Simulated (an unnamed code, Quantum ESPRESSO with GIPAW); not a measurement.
# ²⁹Si NMR and bond angles in amorphous B₂Si₁₃O₂₉

Amorphous boron-doped silica of composition B₂Si₁₃O₂₉, as a cell of 44 atoms that classical molecular dynamics quenched from the melt and PBE relaxed. Each point is one Si atom, with its shielding from a GIPAW calculation (PBE, Quantum ESPRESSO), turned into a shift against tetramethylsilane by a line through measured crystals, and the mean angle at its bridging oxygens. All of them sit in tetrahedra with four bridging oxygens.

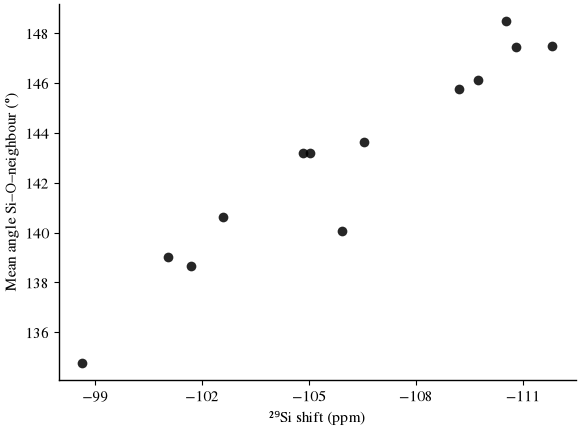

The shift falls as the angle opens, by 0.98 ppm a degree (correlation −0.96). The cell is small and was quenched fast, so the spread of its values is only roughly that of a real glass.

Wall times in the study that this comes from, which may hold more runs than are used here (PBE, Si13B2O29, 44 atoms), on shared hosts:

| program | run | k-mesh | cutoff | hardware | wall time |
| --- | --- | --- | --- | --- | --- |
| unnamed code | cell relaxation | 2×2×2 | 420 eV | 4 threads of Intel Xeon Platinum 8259CL at 2.50GHz (Skylake/Cascade Lake) | 2.3 min |
| unnamed code | SCF and fields at the nuclei | 2×2×2 | 420 eV | 4 threads of Intel Xeon Platinum 8259CL at 2.50GHz (Skylake/Cascade Lake) | 26 s |

Each time is that of one step. Some steps read the files of earlier runs, which need not all be listed here.

[This study's Quantum ESPRESSO runs used a patched development version (8.0dev).]
